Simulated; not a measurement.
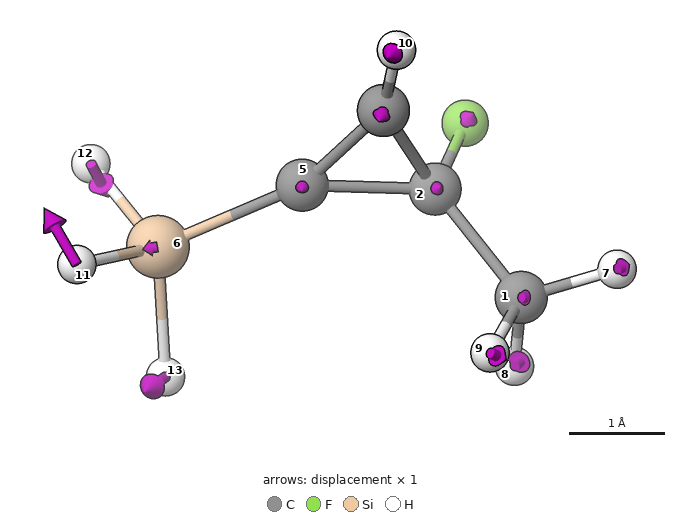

A relaxation of C₄H₇FSi (coarse preliminary run). The starting structure is drawn; purple arrows show the displacements, at their true length. The two geometries are superimposed by the best rigid fit.

A ball-and-stick model, seen at a tilt.

The start comes from a force field.

The calculation used RKS PBE-D4/def2-SVP.

The input:
```yaml
crystal:
  periodic: [false, false, false]
  atoms:
    - {symbol: C, position_ang: [0.543500, -0.313000, 1.781000]}
    - {symbol: C, position_ang: [0.749600, -0.541700, 0.326500]}
    - {symbol: F, position_ang: [1.085100, -1.839500, -0.001400]}
    - {symbol: C, position_ang: [1.380700, 0.494100, -0.512600]}
    - {symbol: C, position_ang: [0.058500, 0.179700, -0.716000]}
    - {symbol: Si, position_ang: [-1.452600, 0.345700, -1.475000]}
    - {symbol: H, position_ang: [1.415800, -0.495200, 2.362200]}
    - {symbol: H, position_ang: [-0.277800, -0.891500, 2.123600]}
    - {symbol: H, position_ang: [0.221600, 0.790600, 2.009800]}
    - {symbol: H, position_ang: [2.168000, 1.048600, -0.748900]}
    - {symbol: H, position_ang: [-1.726400, 1.728300, -1.878300]}
    - {symbol: H, position_ang: [-1.530700, -0.511700, -2.670200]}
    - {symbol: H, position_ang: [-2.614800, -0.029200, -0.585800]}
basis:
  gaussian: {orbitals: def2-SVP}
hamiltonian: {xc: pbe, dispersion: d4}
relax: {f_tol: 0.03, max_steps: 200}
```

Command:
```bash
dft run in.yaml --threads 4 --pin off --events-out ev --progress --plain --max-ram 10444MiB
```

**Atoms of which element are displaced furthest, and by how much?**

Hydrogen: up to 0.72 Å, against 0.21 Å for fluorine.

**What happened in the run?**

The atom that moves furthest after the best rigid fit is H11 (0.72 Å). By element the largest moves are H 0.72 Å, F 0.21 Å, C 0.19 Å, Si 0.17 Å. Some distances before and after: C5–Si6 1.699 → 1.860 Å, C4–H10 0.992 → 1.098 Å, C1–H9 1.172 → 1.106 Å, C2–C5 1.444 → 1.503 Å. Among the angles between lasting bonds that change: C1–C2–C4 120.5° → 126.6°, H11–Si6–H13 104.6° → 109.9°, C1–C2–F3 114.3° → 109.1°. Among other motions, torsion angles change about C5–Si6 by about 30°. The energy falls by 0.956 eV in 13 geometry steps. Largest force component: 6.2 eV/Å at the start, 0.019 eV/Å at the end. Cost: 19 s on 4 threads of Intel Xeon @ 2.60GHz, with other jobs on the host.
